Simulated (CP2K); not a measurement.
**CH5FOSn (SMILES FC[O][SnH3]): GFN2-xTB**

What is the energy change on altering one bond length of CH5FOSn at GFN2-xTB? 

The calculation is run with CP2K 2026.2.

5 further runs of the same task are left out: 5 set aside as unsound or not needed.

## Step 1: Starting point

The species is CH5FOSn (9 atoms), meant as a singlet with charge 0. As SMILES, `FC[O][SnH3]`. Geometry: relaxed at PBE0-D4/def2-TZVP. This is one conformer, not always the lowest.

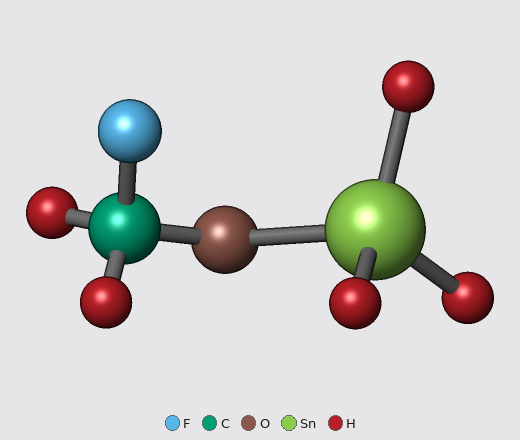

Viewed from a chosen angle; fluorine blue, carbon teal, oxygen brown, tin green, hydrogen red.

## Step 2: A single-point energy at GFN2-xTB

Contents of molecule.xyz:

```xyz
9

F     -0.596800     1.754200     0.031500
C     -1.291500     0.566100     0.277800
O     -0.736000    -0.463400    -0.405000
Sn     1.239300    -0.701500    -0.319700
H     -1.258800     0.434000     1.369300
H     -2.319100     0.724600    -0.066100
H      1.690100    -0.390300     1.294800
H      1.407800    -2.333100    -0.765300
H      1.953500     0.363100    -1.434400
```

Contents of calc.inp:

```
&GLOBAL
  PROJECT calc
  RUN_TYPE ENERGY
  PRINT_LEVEL MEDIUM
&END GLOBAL
&FORCE_EVAL
  METHOD Quickstep
  &DFT
    CHARGE 0
    MULTIPLICITY 1
    &QS
      METHOD XTB
      EPS_DEFAULT 1.0E-10
      &XTB
        GFN_TYPE TBLITE
        &TBLITE
          METHOD GFN2
        &END TBLITE
        CHECK_ATOMIC_CHARGES F
      &END XTB
    &END QS
    &POISSON
      PERIODIC NONE
      POISSON_SOLVER ANALYTIC
    &END POISSON
    &SCF
      SCF_GUESS ATOMIC
      EPS_SCF 1.0E-06
      MAX_SCF 150
      ADDED_MOS 8
      &DIAGONALIZATION
        ALGORITHM STANDARD
      &END DIAGONALIZATION
      &MIXING
        METHOD DIRECT_P_MIXING
        ALPHA 0.4
      &END MIXING
    &END SCF
    &PRINT
      &MOMENTS
        PERIODIC F
        REFERENCE COM
        MAX_MOMENT 1
      &END MOMENTS
      &MO ON
        ENERGIES T
        OCCUPATION_NUMBERS T
        NDIGITS 6
        &EACH
          QS_SCF 0
        &END EACH
        ADD_LAST NUMERIC
      &END MO
      &HIRSHFELD OFF
      &END HIRSHFELD
    &END PRINT
  &END DFT
  &SUBSYS
    &CELL
      ABC [angstrom] 16.3 16.1 14.8
      PERIODIC NONE
    &END CELL
    &TOPOLOGY
      COORD_FILE_NAME molecule.xyz
      COORD_FILE_FORMAT XYZ
      &CENTER_COORDINATES
      &END CENTER_COORDINATES
    &END TOPOLOGY
  &END SUBSYS
&END FORCE_EVAL
```

Launch:

```
$ OMP_NUM_THREADS=1 cp2k.psmp -i calc.inp -o calc.out
```

Output:

```text
CP2K| version string:                                       CP2K version 2026.2
[...]
 GLOBAL| Method name                                                        CP2K
[...]
 GLOBAL| Run type                                                         ENERGY
[...]
                             - Atoms:                                          9
[...]
                             - Spherical basis functions:                     26
[...]
 Number of electrons:                                                         26
[...]
  *** SCF run converged in    19 steps ***
[...]
  Fermi energy:                                                -0.25351999775364
[...]
 TB_DIPOLE| Moment [Debye]          2.14340023      -1.47184260       0.52313083
 TB_DIPOLE| Derivative [a.u.]       0.00000000       0.00000000       0.00000000
[...]
 ENERGY| Total FORCE_EVAL ( QS ) energy [hartree]            -15.564229954370180
[...]
```

Run time: 0.22 s. Hardware: 1 thread of Arm Neoverse V2, shared host.

## Step 3: The distorted shape

Contents of molecule.xyz:

```xyz
9

F     -1.453832     0.476691     1.369128
C     -2.148532    -0.711409     1.615428
O     -1.593032    -1.740909     0.932628
Sn     0.382268    -1.979009     1.017928
H     -2.115832    -0.843509     2.706928
H     -3.176132    -0.552909     1.271528
H      0.833068    -1.667809     2.632428
H      0.550768    -3.610609     0.572328
H      1.953500     0.363100    -1.434400
```

Contents of gas.inp:

```
&GLOBAL
  PROJECT_NAME gas
  RUN_TYPE ENERGY
  PRINT_LEVEL MEDIUM
&END GLOBAL

&FORCE_EVAL
  METHOD QUICKSTEP
  &DFT
    &QS
      METHOD XTB
      EPS_DEFAULT 1.0E-10
      &XTB
        GFN_TYPE TBLITE
        &TBLITE
          METHOD GFN2
        &END TBLITE
        CHECK_ATOMIC_CHARGES F
      &END XTB
    &END QS
    &POISSON
      PERIODIC NONE
      POISSON_SOLVER ANALYTIC
    &END POISSON
    # SCF settings
    &SCF
      SCF_GUESS ATOMIC
      EPS_SCF 1.0E-06
      MAX_SCF 150
      ADDED_MOS 8
      &DIAGONALIZATION
        ALGORITHM STANDARD
      &END DIAGONALIZATION
      &MIXING
        METHOD DIRECT_P_MIXING
        ALPHA 0.4
      &END MIXING
    &END SCF
    # extra output
    &PRINT
      &MOMENTS
        PERIODIC F
        REFERENCE COM
        MAX_MOMENT 1
      &END MOMENTS
      &MO ON
        ENERGIES T
        OCCUPATION_NUMBERS T
        NDIGITS 6
        &EACH
          QS_SCF 0
        &END EACH
        ADD_LAST NUMERIC
      &END MO
      &HIRSHFELD OFF
      &END HIRSHFELD
    &END PRINT
  &END DFT
  # atoms, cell and kinds
  &SUBSYS
    # box in angstrom
    &CELL
      ABC 17.1 16.1 16.1
      PERIODIC NONE
    &END CELL
    &TOPOLOGY
      COORD_FILE_NAME molecule.xyz
      COORD_FILE_FORMAT XYZ
      &CENTER_COORDINATES
      &END CENTER_COORDINATES
    &END TOPOLOGY
  &END SUBSYS
&END FORCE_EVAL
```

Launch:

```
$ OMP_NUM_THREADS=1 cp2k.psmp -i gas.inp > gas.out 2>&1
```

Output:

```text
CP2K| version string:                                       CP2K version 2026.2
[...]
 GLOBAL| Method name                                                        CP2K
[...]
 GLOBAL| Run type                                                         ENERGY
[...]
 GENERATE| WARNING:: No connections detected for Hydrogen - Atom Nr:         9 !
 GENERATE|  Preliminary Number of Bonds generated:                             0
 GENERATE|  Achieved consistency in connectivity generation.
[...]
                             - Atoms:                                          9
[...]
                             - Spherical basis functions:                     26
[...]
 Number of electrons:                                                         26
[...]
  *** SCF run converged in    37 steps ***
[...]
  Fermi energy:                                                -0.37524110319743
[...]
 TB_DIPOLE| Moment [Debye]          1.39439230      -2.16050829       1.40659965
 TB_DIPOLE| Derivative [a.u.]       0.00000000       0.00000000       0.00000000
[...]
 ENERGY| Total FORCE_EVAL ( QS ) energy [hartree]            -15.460167377674347
[...]
```

Run time: 0.26 s. Hardware: 1 thread of Arm Neoverse V2, shared host.

## Step 4: Summary of results

At GFN2-xTB:

| quantity | value |
| --- | --- |
| first shape: total energy | -15.56423 Eh |
| first shape: dipole moment (from atomic charges alone) | 2.65 D |
| first shape: HOMO energy | -11.67 eV |
| first shape: LUMO energy | -6.00 eV |
| first shape: HOMO–LUMO gap | 5.67 eV |
| first shape: dispersion energy | -11.08 kJ/mol |
| distorted shape: total energy | -15.46017 Eh |
| distorted shape: dipole moment (from atomic charges alone) | 2.93 D |
| distorted shape: HOMO energy | -10.47 eV |
| distorted shape: LUMO energy | -9.95 eV |
| distorted shape: HOMO–LUMO gap | 0.51 eV |
| distorted shape: dispersion energy | -11.56 kJ/mol |
| energy change with the Sn4–H9 bond stretched from 1.699 to 3.737 Å | 2.832 eV |

One bond (distorted shape) is far stretched, which a spin-restricted single reference describes badly. With the Sn4–H9 bond stretched from 1.699 to 3.737 Å the energy rises by 2.83 eV (273 kJ/mol). The first shape isn't relaxed at this level, so the change isn't measured from a minimum. A restricted reference can't describe the breaking bond well at this length. The dipole (first shape) comes from point charges on the atoms alone, without atomic dipoles, so it is partial. The dipole (distorted shape) comes from point charges on the atoms alone, without atomic dipoles, so it is partial.
